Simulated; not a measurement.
# NH$_{3}$···FH$_{2}$Si (doublet): what the fields show

```xyz
8

H     1.7239   -0.6173    0.6093
Si   -0.7995    1.2641    0.0396
F    -0.5894    0.7278   -1.4612
N     1.3057   -1.4250    0.1658
H    -1.4473    2.6026   -0.0611
H    -1.6786    0.2963    0.7537
H     0.4972   -1.6993    0.7087
H     0.9880   -1.1494   -0.7548
```

The product side of a reaction path; geometry: PBE0-D4/def2-TZVP.

Computed with UKS PBE0-D4/def2-TZVPP.

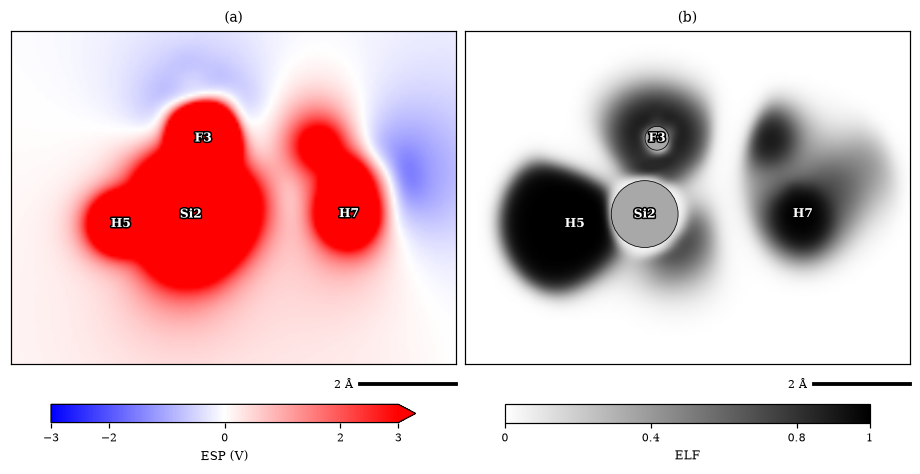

Figure 1. (a) electrostatic potential; (b) ELF on the plane of atoms F3, Si2 and H5. Grey discs cover the atomic cores in the ELF map.

Q: What do the fields say about this system?

A: Atoms in the plane: Si, F and H. Si–F (1.61 Å): the ELF peaks at about 0.85 in the valence shell of F, 0.6 Å from its nucleus, and is about 0.45 at the midpoint. Si–H (1.49 Å): the ELF climbs to about 1 towards the hydrogen, as it does in any bond to H. The ELF also peaks beside F3, away from the bonds: non-bonding electrons, paired or unpaired. Outside the dense part of the complex the potential is most negative (−1.5 V) near N4, which lies off the plane.

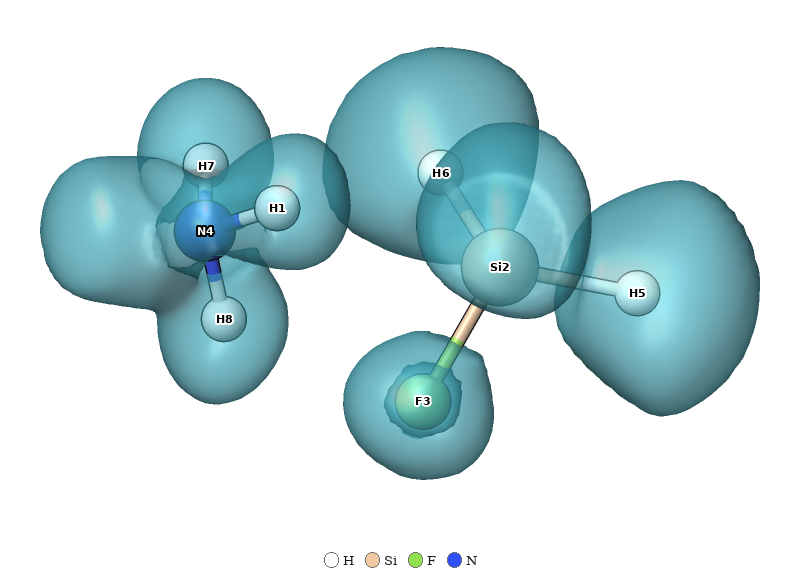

Figure 2. Isosurface of the ELF at 0.75 (cyan), seen at a tilt. Only the valence region is drawn (cores and ρ < 0.01 e/Å³ removed).

Q: What do the ELF domains correspond to?

A: The surface consists of two regions around hydrogen nuclei, one lobe on Si, pointing away from the bonds (non-bonding electrons), one region wrapped around F (its lone pairs, merged into a ring or cap) and one joined region spread over several atoms (H, N), in which their bonds and any lone pairs are merged.


Si2···N4 (3.42 Å): the ELF dips to about 0.05 between them; a non-bonded, intermolecular contact.

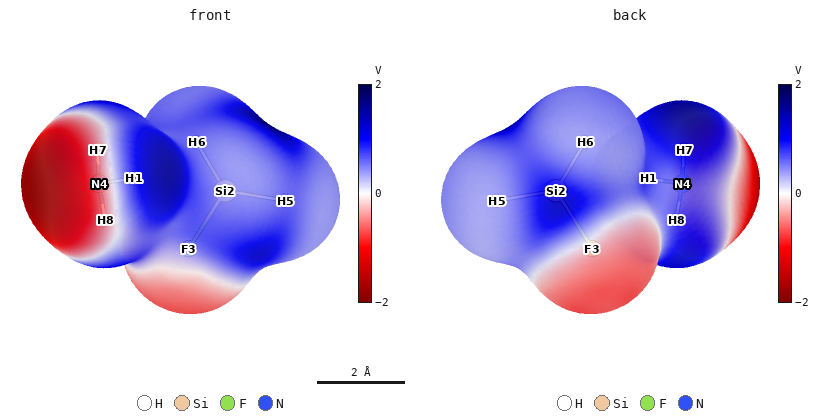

Figure 3. The molecular electrostatic potential painted on the density surface at 0.002 e/bohr³, seen from the front and from behind; red is negative and blue positive.

Q: Which sites attract a positive test charge, and which a negative one?

A: A positive charge is drawn to the negative regions and a negative charge to the positive ones. The most negative region (about −1.8 V) lies over N4, the most positive (about +1.7 V) over Si2. N4 is a likely acceptor of a hydrogen bond.

Run time: the PBE0-D4/def2-TZVPP run behind this (8 atoms in its input) took 1.3 s (wall time) on 4 threads of Intel Xeon 6975P-C. The command was `dft run in.yaml --threads 4 --pin off --events-out ev --progress --plain --max-ram 9574MiB`. The host was shared, and the program was a development build.
